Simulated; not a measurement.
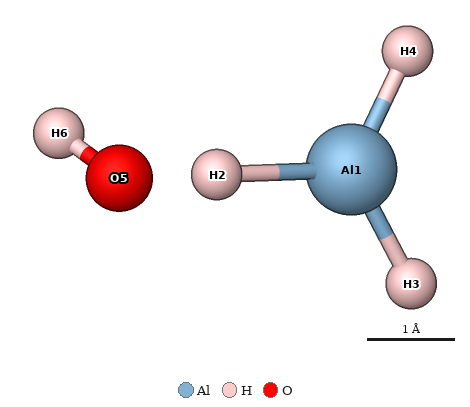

**Figure 1.** The input geometry (ball-and-stick view, seen at a tilt; atoms are numbered from 1 in the order of the input). Sticks mark near contacts.

# Run report: AlH4O, geometry relaxation (part 1 of 2)

AlH4O, multiplicity 2, computed with UKS PBE0-D4/6-31G*.

The input holds or restrains some coordinates. It belongs to a series of runs on one base structure; here: pulled along the bonds that form and break, towards end B. Figures and captions count atoms from 1; the log counts them from 0 in places.

### Output
```
The last accepted step is kept in [file] (removed where the run ends without a failure and the disk answers)
Engine: dft, aarch64-unknown-linux-gnu
Functional definition: PBE0
  parameter a = 0.25
  parameter kappa = 0.804
  parameter beta = 0.06672455060314922
  exchange = (1 - a)*pbe_x(kappa = kappa, mu = beta*pi^2/3) + a*exact_x
  correlation = pbe_c(beta = beta)
439 factors; integrals over basis functions are off by at most 5.6e-4 eV
mean field evaluation 1: about -8695.4324 eV, gradient 3.3e1 eV
mean field evaluation 2: about -8620.5616 eV, gradient 9.9e1 eV
mean field evaluation 4: about -8699.6829 eV, gradient 2.5e0 eV
mean field evaluation 8: about -8699.7586 eV, gradient 1.9e-1 eV
mean field evaluation 16: about -8699.7589 eV, gradient 7.9e-5 eV
mean field -8699.75889751 eV, -319.7102425750 hartree, gradient 7.9e-5 eV, S^2 0.758600; 0 other end points of the search recorded, 0 dependent functions left out
the calculation of the forces begins
reference -8699.75893065 eV, -319.7102437930 hartree; 13, 12 occupied and 29, 30 virtual orbitals, 439 factors
relax step   1: F+E_penalty+E_count = -8699.79922238 eV  Δ(F+E_penalty+E_count) = +0.000e0 eV  max|allowed force component| = 2.007e0 eV/Å  E_restraint = 14.88750000 eV  max|allowed force component, restraints' pulls added| = 3.951e1 eV/Å  Δτ_max = 0.0000 Å  (28 SCF iters, accepted)
  distance H 1 - O 4 = 1.3100 Å
  distance Al 0 - H 1 = 1.8100 Å
these checks for a lower state are left out or cut short: starts, cluster_reference, orbital_swaps, neighbouring_geometries, increment
439 factors; integrals over basis functions are off by at most 5.3e-4 eV
mean field -8700.22920554 eV, -319.7275260763 hartree, gradient 5.3e-5 eV, S^2 0.752716; 0 other end points of the search recorded, 0 dependent functions left out
[... from here on the field's lines of each further geometry are left out, up to the last ...]
relax step   2: F+E_penalty+E_count = -8700.27485479 eV  Δ(F+E_penalty+E_count) = -4.756e-1 eV  max|allowed force component| = 3.275e0 eV/Å  E_restraint = 5.42848763 eV  max|allowed force component, restraints' pulls added| = 2.421e1 eV/Å  Δτ_max = 0.1948 Å  (30 SCF iters, accepted)
relax step   3: F+E_penalty+E_count = -8700.42599989 eV  Δ(F+E_penalty+E_count) = -1.511e-1 eV  max|allowed force component| = 3.686e0 eV/Å  E_restraint = 1.18299484 eV  max|allowed force component, restraints' pulls added| = 6.360e0 eV/Å  Δτ_max = 0.1948 Å  (30 SCF iters, accepted)
relax step   4: F+E_penalty+E_count = -8700.69379793 eV  Δ(F+E_penalty+E_count) = -2.678e-1 eV  max|allowed force component| = 1.309e0 eV/Å  E_restraint = 0.02427478 eV  max|allowed force component, restraints' pulls added| = 1.789e0 eV/Å  Δτ_max = 0.1947 Å  (29 SCF iters, accepted)
relax step   5: F+E_penalty+E_count = -8700.83500352 eV  Δ(F+E_penalty+E_count) = -1.412e-1 eV  max|allowed force component| = 1.361e0 eV/Å  E_restraint = 0.00198956 eV  max|allowed force component, restraints' pulls added| = 1.013e0 eV/Å  Δτ_max = 0.1907 Å  (28 SCF iters, accepted)
relax step   6: F+E_penalty+E_count = -8700.86130071 eV  Δ(F+E_penalty+E_count) = -2.630e-2 eV  max|allowed force component| = 8.098e-1 eV/Å  E_restraint = 0.00693537 eV  max|allowed force component, restraints' pulls added| = 1.876e-1 eV/Å  Δτ_max = 0.2000 Å  (27 SCF iters, accepted)
relax step   7: F+E_penalty+E_count = -8700.86576963 eV  Δ(F+E_penalty+E_count) = -4.469e-3 eV  max|allowed force component| = 7.480e-1 eV/Å  E_restraint = 0.00764900 eV  max|allowed force component, restraints' pulls added| = 9.542e-2 eV/Å  Δτ_max = 0.0373 Å  (25 SCF iters, accepted)
relax step   8: F+E_penalty+E_count = -8700.80274516 eV  Δ(F+E_penalty+E_count) = +6.302e-2 eV  max|allowed force component| = 2.119e0 eV/Å  E_restraint = 0.00908202 eV  max|allowed force component, restraints' pulls added| = 2.550e0 eV/Å  Δτ_max = 0.1951 Å  (31 SCF iters, rejected (line search))
relax step   9: F+E_penalty+E_count = -8700.86093564 eV  Δ(F+E_penalty+E_count) = +4.834e-3 eV  max|allowed force component| = 1.218e0 eV/Å  E_restraint = 0.00155856 eV  max|allowed force component, restraints' pulls added| = 9.028e-1 eV/Å  Δτ_max = 0.0957 Å  (28 SCF iters, accepted)
relax step  10: F+E_penalty+E_count = -8700.86698191 eV  Δ(F+E_penalty+E_count) = -6.046e-3 eV  max|allowed force component| = 1.122e0 eV/Å  E_restraint = 0.00153265 eV  max|allowed force component, restraints' pulls added| = 8.694e-1 eV/Å  Δτ_max = 0.0974 Å  (28 SCF iters, accepted)
relax step  11: F+E_penalty+E_count = -8700.90541926 eV  Δ(F+E_penalty+E_count) = -3.844e-2 eV  max|allowed force component| = 6.794e-1 eV/Å  E_restraint = 0.00764769 eV  max|allowed force component, restraints' pulls added| = 1.497e-1 eV/Å  Δτ_max = 0.1500 Å  (29 SCF iters, accepted)
relax step  12: F+E_penalty+E_count = -8700.88526333 eV  Δ(F+E_penalty+E_count) = +2.016e-2 eV  max|allowed force component| = 1.476e0 eV/Å  E_restraint = 0.00320812 eV  max|allowed force component, restraints' pulls added| = 1.723e0 eV/Å  Δτ_max = 0.1930 Å  (29 SCF iters, rejected (line search))
relax step  13: F+E_penalty+E_count = -8700.92111346 eV  Δ(F+E_penalty+E_count) = -1.569e-2 eV  max|allowed force component| = 8.086e-1 eV/Å  E_restraint = 0.00332658 eV  max|allowed force component, restraints' pulls added| = 5.267e-1 eV/Å  Δτ_max = 0.0946 Å  (27 SCF iters, accepted)
relax step  14: F+E_penalty+E_count = -8700.95042856 eV  Δ(F+E_penalty+E_count) = -2.932e-2 eV  max|allowed force component| = 9.468e-1 eV/Å  E_restraint = 0.00198504 eV  max|allowed force component, restraints' pulls added| = 7.353e-1 eV/Å  Δτ_max = 0.0981 Å  (28 SCF iters, accepted)
relax step  15: F+E_penalty+E_count = -8701.01177194 eV  Δ(F+E_penalty+E_count) = -6.134e-2 eV  max|allowed force component| = 1.338e0 eV/Å  E_restraint = 0.00028768 eV  max|allowed force component, restraints' pulls added| = 1.282e0 eV/Å  Δτ_max = 0.1463 Å  (28 SCF iters, accepted)
relax step  16: F+E_penalty+E_count = -8701.12618869 eV  Δ(F+E_penalty+E_count) = -1.144e-1 eV  max|allowed force component| = 1.938e0 eV/Å  E_restraint = 0.00259297 eV  max|allowed force component, restraints' pulls added| = 2.230e0 eV/Å  Δτ_max = 0.1997 Å  (27 SCF iters, accepted)
relax step  17: F+E_penalty+E_count = -8701.33804036 eV  Δ(F+E_penalty+E_count) = -2.119e-1 eV  max|allowed force component| = 1.833e0 eV/Å  E_restraint = 0.00061620 eV  max|allowed force component, restraints' pulls added| = 1.976e0 eV/Å  Δτ_max = 0.1950 Å  (27 SCF iters, accepted)
relax step  18: F+E_penalty+E_count = -8701.55790791 eV  Δ(F+E_penalty+E_count) = -2.199e-1 eV  max|allowed force component| = 1.223e0 eV/Å  E_restraint = 0.00221017 eV  max|allowed force component, restraints' pulls added| = 1.002e0 eV/Å  Δτ_max = 0.1919 Å  (27 SCF iters, accepted)
relax step  19: F+E_penalty+E_count = -8701.65134049 eV  Δ(F+E_penalty+E_count) = -9.343e-2 eV  max|allowed force component| = 1.143e0 eV/Å  E_restraint = 0.00223276 eV  max|allowed force component, restraints' pulls added| = 9.460e-1 eV/Å  Δτ_max = 0.1998 Å  (27 SCF iters, accepted)
relax step  20: F+E_penalty+E_count = -8701.73811400 eV  Δ(F+E_penalty+E_count) = -8.677e-2 eV  max|allowed force component| = 8.568e-1 eV/Å  E_restraint = 0.00466852 eV  max|allowed force component, restraints' pulls added| = 5.684e-1 eV/Å  Δτ_max = 0.2000 Å  (26 SCF iters, accepted)
relax step  21: F+E_penalty+E_count = -8701.76788524 eV  Δ(F+E_penalty+E_count) = -2.977e-2 eV  max|allowed force component| = 8.693e-1 eV/Å  E_restraint = 0.00683176 eV  max|allowed force component, restraints' pulls added| = 5.084e-1 eV/Å  Δτ_max = 0.1885 Å  (27 SCF iters, accepted)
the calculation of the forces begins
reference -8701.72843637 eV, -319.7826217931 hartree; 13, 12 occupied and 29, 30 virtual orbitals, 440 factors
relax step  22: F+E_penalty+E_count = -8701.77683938 eV  Δ(F+E_penalty+E_count) = -8.954e-3 eV  max|allowed force component| = 6.446e-1 eV/Å  E_restraint = 0.00958113 eV  max|allowed force component, restraints' pulls added| = 3.617e-2 eV/Å  Δτ_max = 0.0452 Å  (24 SCF iters, accepted)
  distance H 1 - O 4 = 0.9856 Å
  distance Al 0 - H 1 = 2.7535 Å
```

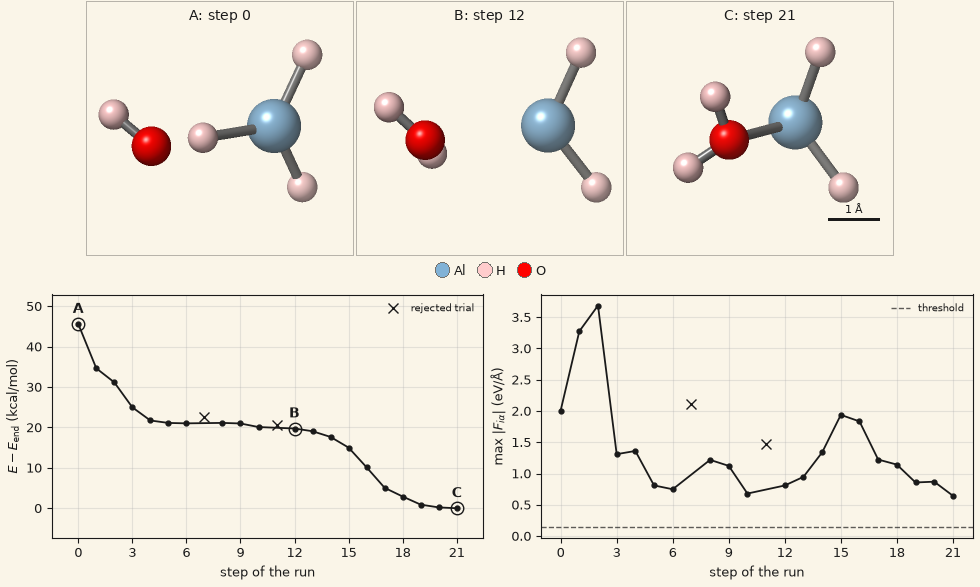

**Figure 2.** Frames of the restrained relaxation (ball-and-stick view, seen at a tilt) above the curves, on which the letters mark them (the first geometry is step 0 here and step 1 in the log).

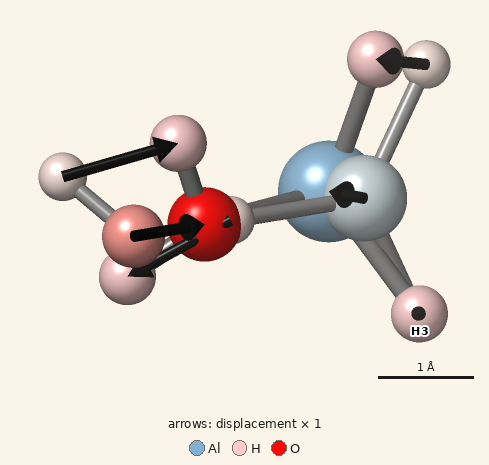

**Figure 3.** Start (faint) and end (solid) with the displacements as black arrows, at true length (ball-and-stick view, seen at a tilt). The two geometries are laid on each other by the best rigid fit. Over 21 geometry steps the energy falls by 45.6 kcal/mol. Largest force component: 2 eV/Å at the start, 0.64 eV/Å at the end. The line search rejected the trial steps at points 7, 11 (counted from 0) and went back. The atom that moves furthest after the best rigid fit is H6 (1.27 Å). Largest moves by element: H 1.27 Å, O 1.01 Å, Al 0.52 Å. Among the contacts that change: Al1–O5 3.120 → 2.104 Å, Al1–H2 1.810 → 2.754 Å, H2–O5 1.310 → 0.986 Å, Al1–H3 1.560 → 1.608 Å. New bonds form: Al1–O5 (3.12 → 2.10 Å), H2–O5 (1.31 → 0.99 Å). (Atoms are counted from 1 in the order of the input.)

```
440 factors; integrals over basis functions are off by at most 7.8e-4 eV
mean field -8701.72840389 eV, -319.7826205996 hartree, gradient 4.9e-5 eV, S^2 0.750845; 1 other end points of the search recorded, 0 dependent functions left out
the calculation of the forces begins
reference -8701.72843637 eV, -319.7826217931 hartree; 13, 12 occupied and 29, 30 virtual orbitals, 440 factors
Total energy: -8701.77687185 eV, -319.7844017644 hartree
Atom 0 at     0.017845    -0.484272     0.046370 Å, force     0.066324    -0.028969     0.202911 eV/Å
Atom 1 at     0.617558    -0.578973     2.732113 Å, force    -0.495197     0.367115    -0.644621 eV/Å
Atom 2 at     1.201742     0.492090    -0.433680 Å, force     0.006474     0.008824    -0.000561 eV/Å
Atom 3 at    -1.505750     0.030753    -0.082047 Å, force    -0.027027     0.012298    -0.000948 eV/Å
Atom 4 at     0.028954    -0.087395     2.113041 Å, force     0.441539    -0.349195     0.424133 eV/Å
Atom 5 at    -0.874749    -0.173303     2.451302 Å, force     0.007887    -0.010074     0.019086 eV/Å
Dipole moment:    -0.064701    -0.164949     0.998462 e Å
```

### Trajectory as extended XYZ (Å, eV, eV/Å), 22 frames, from step=1 to step=22
```
6
Properties=species:S:1:pos:R:3:forces:R:3 step=1 energy=-8699.79922
Al    0.0000    0.0000    0.0000    0.0025   0.0046   0.3369
H     0.0000    0.0000    1.8100   -0.2192  -0.3617   2.0069
H     1.3510    0.0000   -0.7800    0.4894  -0.0016  -0.2080
H    -1.3510    0.0000   -0.7800   -0.5025  -0.0074  -0.2151
O     0.0000    0.0000    3.1200   -0.4957  -0.7791  -0.8212
H    -0.5144   -0.8011    3.4571    0.7255   1.1452  -1.0995
6
Properties=species:S:1:pos:R:3:forces:R:3 step=2 energy=-8700.27485
Al    0.0000    0.0000   -0.1630    0.0139  -0.0032   1.5295
H    -0.0024   -0.0040    2.0048   -0.2803  -0.4505   3.2747
H     1.3665    0.0000   -0.7912    1.2548   0.0060  -0.8592
H    -1.3666   -0.0001   -0.7913   -1.2676   0.0025  -0.8641
O    -0.0014   -0.0023    3.1204   -0.3296  -0.5117  -2.0727
H    -0.5104   -0.7948    3.4475    0.6088   0.9570  -1.0082
6
Properties=species:S:1:pos:R:3:forces:R:3 step=3 energy=-8700.42600
Al    0.0008    0.0010   -0.2945   -0.0141  -0.0578   1.9324
H    -0.0091   -0.0147    2.1992   -0.1865  -0.3073  -2.9609
H     1.3962    0.0002   -0.8146    1.4877   0.0270  -1.0929
H    -1.3963    0.0001   -0.8146   -1.4771   0.0247  -1.0926
O    -0.0038   -0.0058    3.1200   -0.0447  -0.0579   3.6862
H    -0.5023   -0.7819    3.4316    0.2347   0.3714  -0.4720
```

Cost: the PBE0-D4/6-31G* relaxation behind this (6 atoms in its input) needed 31 s on one thread of Arm Neoverse V2, with a peak memory of 0.11 GiB. Command: `dft run input.yaml --threads 1 --pin off --max-ram 2048MiB --backend cpu --events-out ev --progress --plain --runs-dir out`. The host was shared, so the time is rough. The program was a development build.
